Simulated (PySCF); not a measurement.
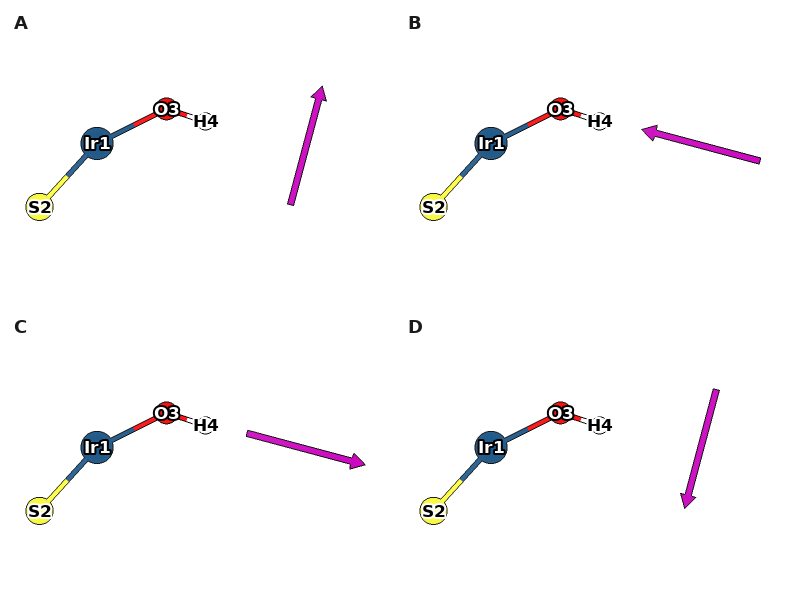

The same molecule four times, each with an arrow. Charge 0, singlet. The geometry was computed by an optimisation with PBE0/def2-TZVP with core potentials. Level of theory: RKS-based PBE0, Ir def2-TZVP with ECP60, S def2-TZVP, O def2-TZVP, H def2-TZVP; scalar-relativistic core potentials; density fitting (PySCF 2.14.0).

**Which arrow points along the dipole moment, from the negative to the positive end?**

C. The dipole moment is 1.73 D; it points from the side of S2 to the side of H4 (the outermost atoms at the two ends).

The search tried a few shapes and spins; others may lie lower.

The PySCF run behind this (4 atoms in its input) needed 1.9 min of wall time on 4 threads (processor not recorded).
